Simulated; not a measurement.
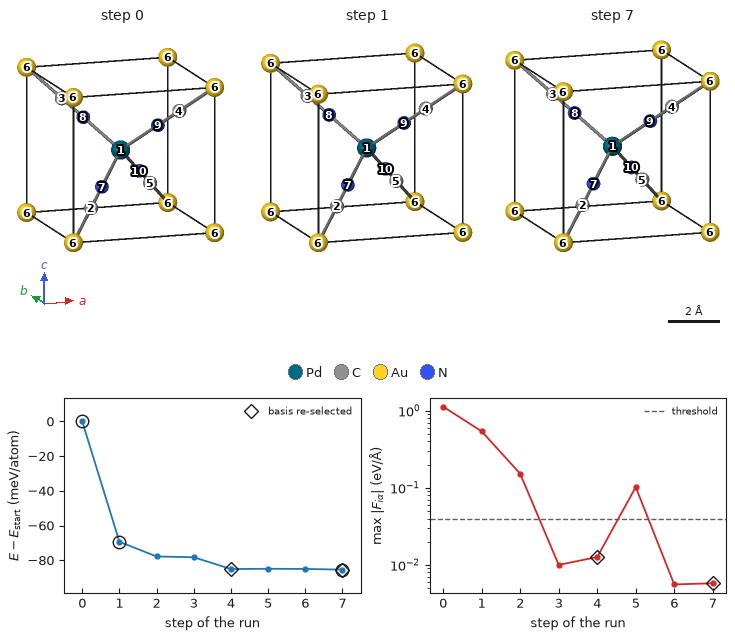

Frames of a relaxation of solid PdAuC4N4 (a generated structure, set up in P-43m) (coarse preliminary run), marked on the history of the run. The picture is a ball-and-stick view of the cell of the calculation, seen slightly off an axis.

Level of theory: DFT PBE, scalar-relativistic, plane waves, PAW. (plane-wave cutoff 420 eV; k-point mesh 4 × 4 × 4; occupations gaussian; smearing width 0.1 eV; collinear spin; cell and atoms relaxed; force threshold 0.04 eV/Å; at most 70 steps)

Question: What happens along the run?

Answer: Over 5 accepted moves (7 points after the start) the energy falls by 85.4 meV per atom. Largest force component: 1.1 eV/Å at the start, 0.0058 eV/Å at the end. Pressure: 7.50 GPa at the start and 0.00 GPa at the end. At 2 points the geometry stayed and the basis and grid were re-selected for the new cell (energy shift of 6.8 meV per atom at most each time). The largest moves relative to the cell, 0.091 Å, are those of C2, C3, C4 and C5. C2 goes along [1 1 1]. By element the largest moves are C 0.091 Å, N 0.049 Å. Au and Pd stay in place. Cell: a = b = c 5.909 → 6.144 Å (+4.0 %). Volume +12.5 %. Near-neighbour distances that change, for instance: C2–Au6 1.917 → 2.084 Å, Pd1–N10 2.030 → 2.062 Å, C2–N7 1.170 → 1.175 Å. The space group stays P-43m (No. 215). Energy changes below include the shifts from bases selected anew. From step 0 to 1: C atoms move most (0.05 Å), volume +7.0 %, energy −69.3 meV per atom. From step 1 to 7: C atoms move most (0.04 Å), volume +5.1 %, energy −16.0 meV per atom.

Time and hardware: the PBE cell relaxation behind this (10 atoms in its input) needed 2.2 min of wall time on one thread of Intel Xeon Platinum 8488C (Sapphire Rapids), with a peak memory of 0.62 GiB. The command was `dft run input.yaml --threads 1 --pin off --max-ram 2560MiB --backend cpu --events-out ev --progress --plain --runs-dir out`. The host was shared, and the program was a development build.
